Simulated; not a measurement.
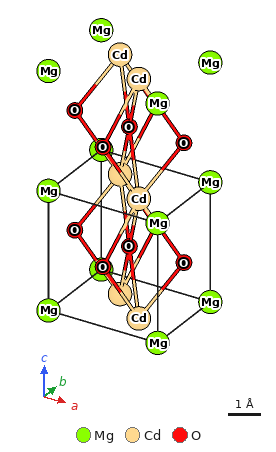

This is the input geometry for a relaxation of crystalline MgCd2O3 (a generated structure, set up in P6/mmm) (coarse preliminary run). Style: ball-and-stick. Shown: the cell of the calculation, repeated 1 × 1 × 2 with one cell outlined, slightly off an axis.

These are results of DFT PBE, scalar-relativistic, plane waves, PAW, not measurements.

The input:
```yaml
crystal:
  lattice:
    - [5.24875749, 0.0, 0.0]
    - [-2.62437875, 4.54555733, 0.0]
    - [0.0, 0.0, 3.94438144]
  atoms:
    - { symbol: Mg, position: [0.0, 0.0, 0.0] }
    - { symbol: Cd, position: [0.66666667, 0.33333333, 0.0] }
    - { symbol: Cd, position: [0.33333333, 0.66666667, 0.0] }
    - { symbol: O, position: [0.5, 0.0, 0.5], spin: 1.0 }
    - { symbol: O, position: [0.5, 0.5, 0.5], spin: 1.0 }
    - { symbol: O, position: [0.0, 0.5, 0.5], spin: 1.0 }
basis:
  ecutwfc: 420
kpoints:
  mp_grid: { grid: [6, 6, 4] }
hamiltonian:
  xc: pbe
scf:
  occupations: { method: gaussian, width: 0.1 }
  lower_state_search: "off"
output:
  forces: true
  stress: true
  eigenvalues: true
  populations: true
magnetization:
  spin_polarized: true
relax:
  adjacent_minimum: "off"
  f_tol: 0.04
  max_steps: 70
  cell: { stress_tol: 0.4 }
```

Run as
```bash
dft run input.yaml --threads 1 --pin off --max-ram 2048MiB --backend cpu --events-out ev --progress --plain --runs-dir out
```

What does the optimiser find from here?

Answer. The atoms keep their places relative to the cell (all moves are under 0.005 Å). The volume changes by −3.9 %, with a = b 5.249 → 5.805 Å (+10.6 %), c 3.944 → 3.100 Å (−21.4 %). Near-neighbour distances that change, for instance: Cd2–O4 2.487 → 2.283 Å. Bond angles that change, for instance: O4–Cd3–O4 104.9° → 85.5°, Cd2–O5–Cd3 75.1° → 94.5°, Cd2–O5–Cd2 104.9° → 85.5°. The space group stays P6/mmm (No. 191). After 8 accepted moves (10 points after the start) the energy has fallen by 512 meV per atom. All forces vanish by symmetry, so only the cell relaxes. Pressure: −4.67 GPa at the start and 0.23 GPa at the end. At 2 points the geometry stayed and the basis and grid were re-selected for the new cell (energy shift of 12.4 meV per atom at most each time). The program noted that the starting moments weren't kept. Cost: 71 s on 1 thread of Intel(R) Xeon(R) 6975P-C (Granite Rapids), on a shared host, peak memory 0.58 GiB.

History of the run:

```json
{"step": "0", "E − E(0), meV/atom": "0.00", "pressure, GPa": "-4.67", "volume, Å³/atom": "15.685", "note": ""}
{"step": "1", "E − E(0), meV/atom": "-147.76", "pressure, GPa": "-4.33", "volume, Å³/atom": "15.359", "note": ""}
{"step": "2", "E − E(0), meV/atom": "-296.90", "pressure, GPa": "-2.64", "volume, Å³/atom": "14.927", "note": ""}
{"step": "3", "E − E(0), meV/atom": "-416.87", "pressure, GPa": "0.29", "volume, Å³/atom": "14.580", "note": ""}
{"step": "4", "E − E(0), meV/atom": "-492.76", "pressure, GPa": "0.78", "volume, Å³/atom": "14.728", "note": ""}
{"step": "5", "E − E(0), meV/atom": "-496.09", "pressure, GPa": "1.02", "volume, Å³/atom": "14.829", "note": ""}
{"step": "6", "E − E(0), meV/atom": "-497.53", "pressure, GPa": "-1.08", "volume, Å³/atom": "15.065", "note": ""}
{"step": "7", "E − E(0), meV/atom": "-498.47", "pressure, GPa": "0.04", "volume, Å³/atom": "14.912", "note": ""}
{"step": "8", "E − E(0), meV/atom": "-510.85", "pressure, GPa": "1.04", "volume, Å³/atom": "14.912", "note": "same geometry, new basis"}
{"step": "9", "E − E(0), meV/atom": "-511.73", "pressure, GPa": "0.18", "volume, Å³/atom": "15.078", "note": ""}
{"step": "10", "E − E(0), meV/atom": "-512.21", "pressure, GPa": "0.23", "volume, Å³/atom": "15.078", "note": "same geometry, new basis"}
```

Final geometry:

```
Mg Cd O
1.0
     5.80501    0.00000    0.00000
    -2.90250    5.02728    0.00000
     0.00000    0.00000    3.10003
Mg Cd O
1 2 3
Cartesian
  0.0000 0.0000 0.0000
  2.9025 1.6758 0.0000
  0.0000 3.3515 0.0000
  2.9025 0.0000 1.5500
  1.4513 2.5136 1.5500
  -1.4513 2.5136 1.5500
```

The end point in the same view:

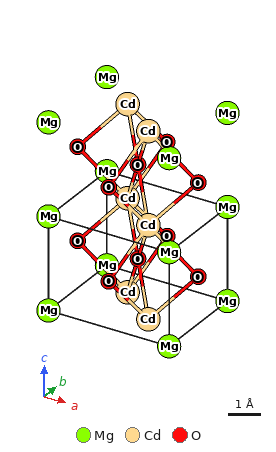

Limits of the set-up: the k-point mesh may be coarse for a cell with partly filled bands.
